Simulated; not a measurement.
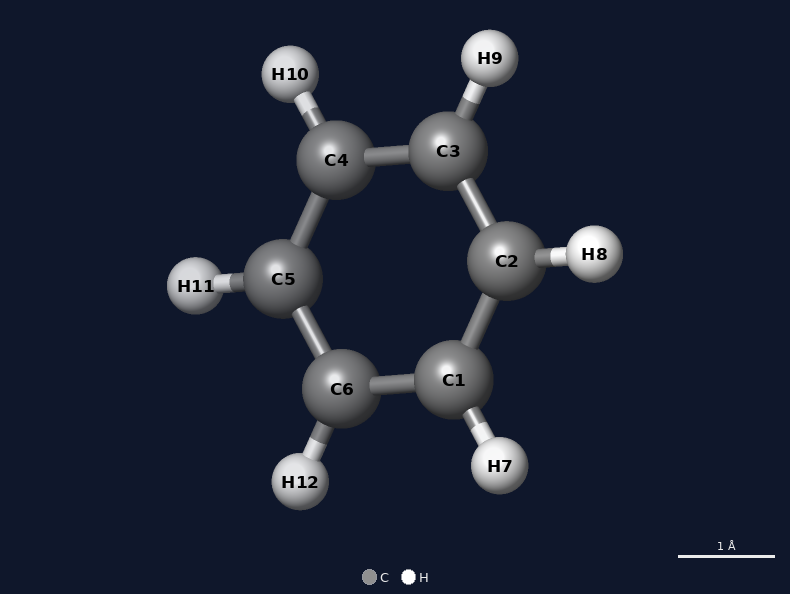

Orthographic view with a scale bar. The computed structure is the end point of a PBE0-D4/def2-TZVP optimisation. No frequency run is at hand to confirm it as a minimum.

Give an XYZ file in the frame of the picture: x to the right, y up, z towards the viewer, origin at the mean of the atomic positions.

```xyz
12
C6H6
C    0.62  -1.15   0.47
C    1.17   0.09   0.74
C    0.56   1.24   0.26
C   -0.62   1.15  -0.47
C   -1.17  -0.09  -0.74
C   -0.56  -1.24  -0.26
H    1.10  -2.05   0.84
H    2.09   0.17   1.31
H    0.99   2.21   0.47
H   -1.10   2.05  -0.84
H   -2.09  -0.17  -1.31
H   -0.99  -2.21  -0.47
```

Run time: the PBE0-D4/def2-TZVP relaxation behind this (12 atoms in its input) took 17 s on one NVIDIA H100 GPU, with 2 threads of AMD EPYC 7R13. The host and GPU were shared, and the program was a development build.
